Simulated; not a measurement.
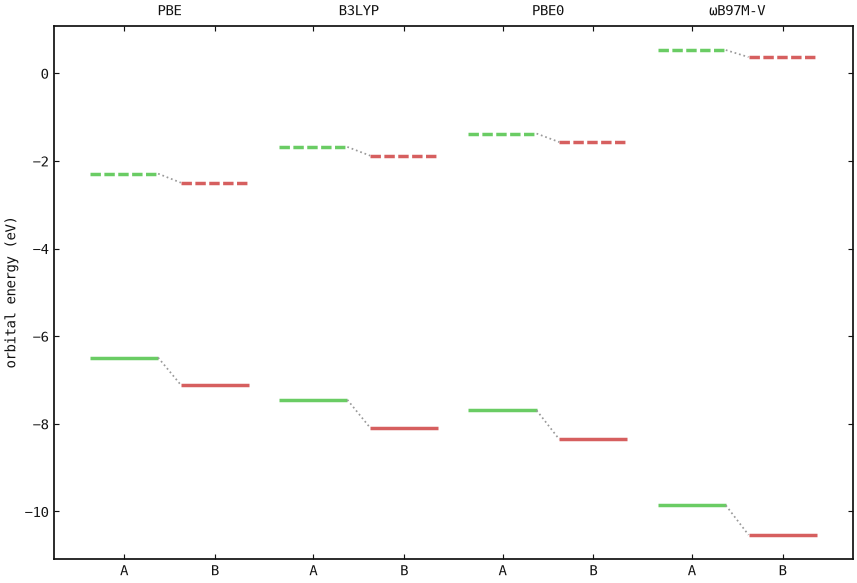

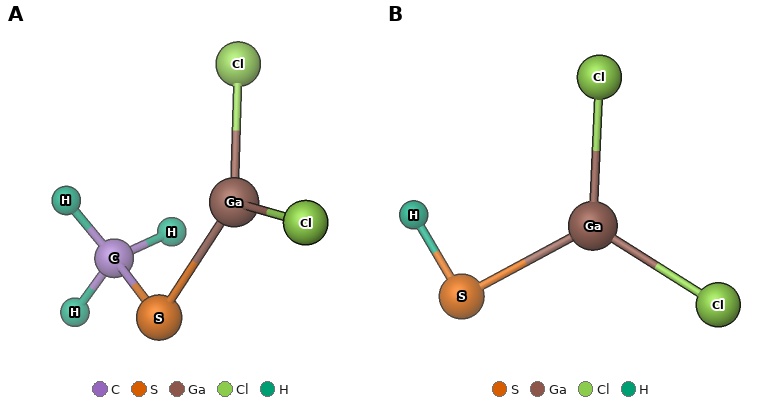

One change: A, CH₃Cl₂GaS (SMILES C[S][Ga]([Cl])[Cl]), becomes B, GaHSCl₂ (SMILES [SH][Ga]([Cl])[Cl]). CH₃ on S is replaced by H. HOMO (solid) and LUMO (dashed) computed in def2-TZVPP at PBE0-D4/def2-TZVP geometries, both minima by their frequencies, gas phase. Empty levels above zero depend strongly on the basis.

What does the change do to HOMO and LUMO?

PBE: the HOMO falls by 0.62 eV, the LUMO falls by 0.21 eV, and the separation goes from 4.20 to 4.61 eV. B3LYP: the HOMO falls by 0.64 eV, the LUMO falls by 0.20 eV, and the separation goes from 5.77 to 6.21 eV. PBE0: the HOMO falls by 0.66 eV, the LUMO falls by 0.19 eV, and the separation goes from 6.31 to 6.78 eV. ωB97M-V: the HOMO falls by 0.68 eV, the LUMO falls by 0.16 eV, and the separation goes from 10.39 to 10.90 eV.

Do the functionals agree on the effect?

They agree on the direction for both levels; the HOMO shift lies between −0.68 and −0.62 eV and the LUMO shift between −0.21 and −0.16 eV, while the separations themselves differ by up to 6.3 eV between functionals.

Caveats: one conformer of each flexible molecule.
